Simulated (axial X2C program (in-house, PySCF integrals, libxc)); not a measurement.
# Run report: AtSe, relativistic diatomic calculation

AtSe, single determinant with Ω = 3/2. Computed at this level: PBE0, two-component X2C with atomic mean-field Coulomb and Gaunt terms, At dyall-cv3z, Se dyall-cv3z (cores contracted) (axial X2C program (in-house, PySCF integrals, libxc)).

## The program's output
```
two-component X2C + atomic mean field  PBE0
basis functions 250  fitting functions 1408  grid points 5803
iter        total energy     max residual
   1     -25313.578990008     1.01e-05
   2     -25313.578990016     1.39e-05
   3     -25313.578990025     5.18e-06
   4     -25313.578990027     3.08e-06
   5     -25313.578990030     1.31e-06
   6     -25313.578990030     4.55e-07
converged
one-electron -35780.08191566  Coulomb 10400.81591460  exact exchange -125.39883637  xc functional -384.07759055  nuclear repulsion 599.02943187  atomic mean-field constant -23.86599392
```

## The points of the curve

| R (Å) | E (hartree) | dipole (D; origin at the first atom, positive when the second is positive) | highest filled (eV) | lowest empty (eV) |
| --- | --- | --- | --- | --- |
| 2.323 | −25313.563761 | −2.17 | −6.00 | −3.66 |
| 2.400 | −25313.573122 | −2.14 | −6.12 | −3.77 |
| 2.476 | −25313.577788 | −2.10 | −6.24 | −3.87 |
| 2.553 | −25313.578990 | −2.04 | −6.35 | −3.96 |
| 2.642 | −25313.577273 | −1.95 | −6.47 | −4.05 |
| 2.732 | −25313.573284 | −1.85 | −6.57 | −4.13 |
| 2.847 | −25313.566152 | −1.73 | −6.68 | −4.19 |

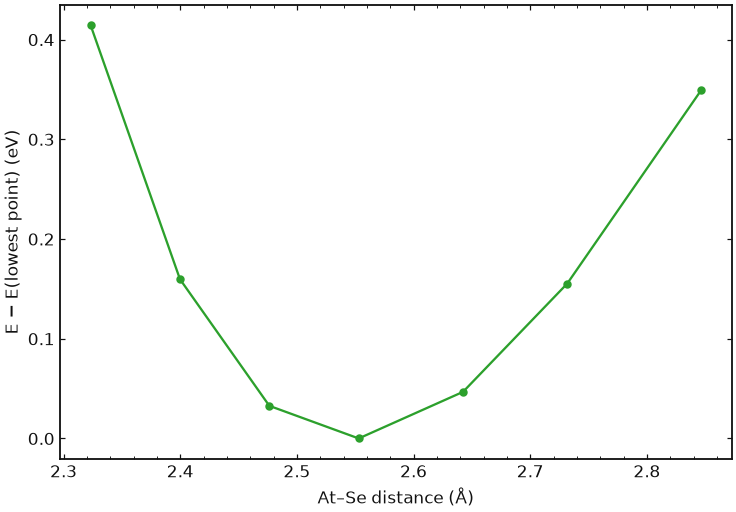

Energy at 7 bond lengths, for one set of occupations held fixed; the line joins the points. A polynomial of degree 5 through 7 points gives rₑ = 2.547 Å, ωₑ = 236.0 cm⁻¹, ωₑxₑ = 0.61 cm⁻¹ and Bₑ = 0.04489 cm⁻¹. The minimum lies 1.81 eV below At + Se, each computed as one determinant at the same level.

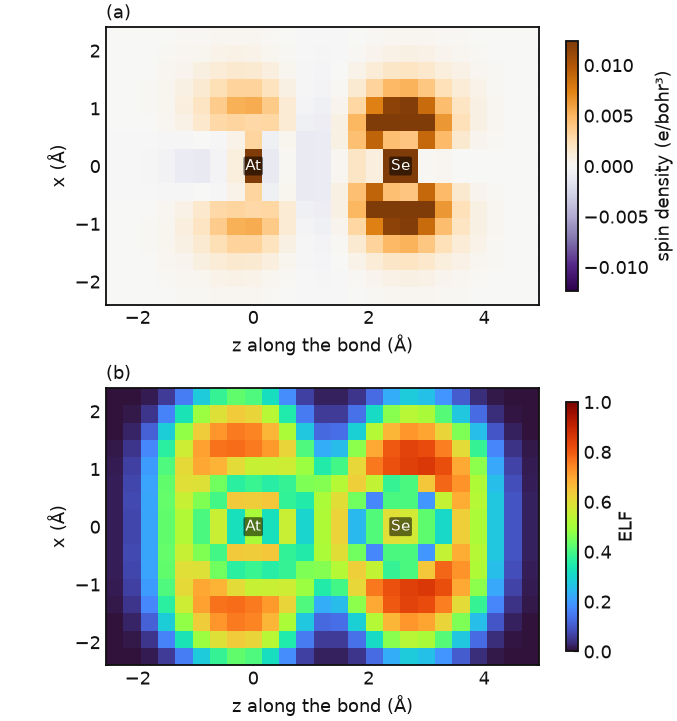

(a) spin density; (b) electron localisation function, in a plane that holds the axis, at 2.55 Å, on points 0.3 Å apart (one half computed, the other mirrored); the structure near the nuclei is finer than these points.

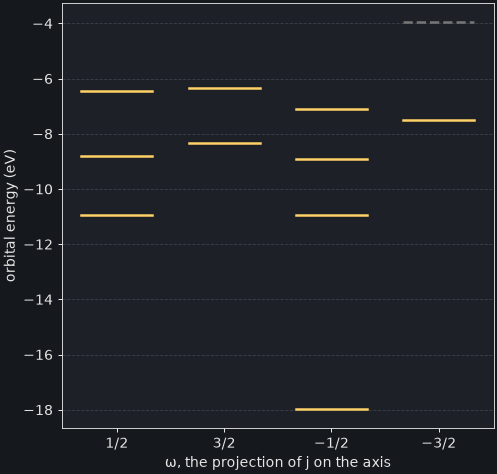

Orbital energies near the frontier at 2.55 Å, filled (solid) and empty (dashed). The highest filled spinor (3/2; 49 % At p, 48 % Se p) lies at −6.35 eV, the lowest empty one (−3/2; 69 % Se p, 27 % At p) at −3.96 eV.

## Input
```
{"zs": [85, 34], "q": 0, "bas": ["dyall-cv3z", "dyall-cv3z"], "levels": ["PBE0", "HF", "r2SCAN"], "cc": true, "r0": 2.63, "thr": -1.0, "nmax": 90, "npts": 10, "nst": 2, "ntry": 6}
```

The line is the task of a batch: nuclear charges, charge, bases, the levels to run, a first guess of the distance and further settings. This report covers PBE0 with spin-orbit coupling. The log is that of the reference distance 2.553 Å, started from orbitals converged before.

Launched within a batch (the task file carries these settings):
```bash
python <driver script> task.json out
```

## Key numbers

- outcome: converged
- bond length rₑ: 2.547 Å
- ωₑ: 236.0 cm⁻¹
- energy at the minimum: −25313.57900 hartree
- depth below the fragments: 1.81 eV
- hardware: 1 thread of Arm Neoverse V2, 24 GiB of memory available, shared host
- wall time: 10 s

## Notes

Limits: 7 of the 10 points asked for were kept.
